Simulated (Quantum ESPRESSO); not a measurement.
# The band structure of 1T-HfS₂, 1 layer, rectangular cell

1T-HfS₂, 1 layer, rectangular cell, a = 3.655 Å and b = 6.328 Å in the plane. The plot shows bands calculated in Quantum ESPRESSO with the PBE functional. Dots are the computed points. Zero is the top of the valence band.

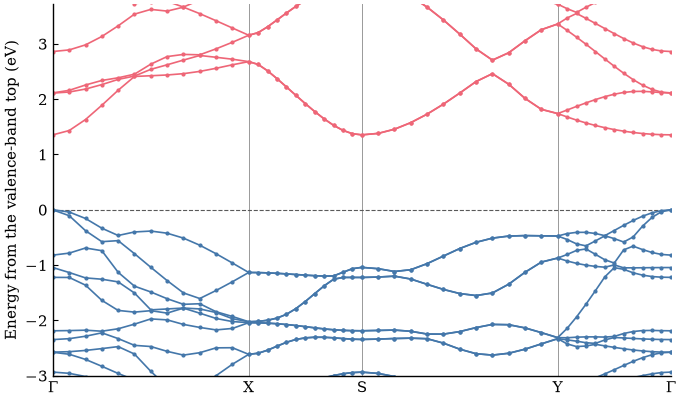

On the lines shown, the highest filled state is at Γ, the lowest empty one at Γ and S. The gap is 1.35 eV, only 1 meV less than the smallest vertical one. PBE as a rule gives too small a gap, so the measured one is probably larger. Spin–orbit coupling is left out.

| point | highest filled (eV) | lowest empty (eV) | difference (eV) |
| --- | --- | --- | --- |
| Γ | 0.00 | 1.35 | 1.35 |
| X | −1.13 | 2.68 | 3.81 |
| S | −1.04 | 1.35 | 2.40 |
| Y | −0.47 | 1.74 | 2.21 |

Wall times in the study that this comes from, which may hold more runs than are used here (Quantum ESPRESSO's pw.x, PBE, HfS2, 6 atoms, cutoff 40 Ry), all on 4 MPI ranks of Arm Neoverse V1, shared host:

| run | k-mesh | wall time |
| --- | --- | --- |
| SCF | 8×4×1 | 62 s |
| bands at fixed density | – | 93 s |

Each time is that of one step. Some steps read the files of earlier runs, which need not all be listed here.

[This study's Quantum ESPRESSO runs used version 7.5.]
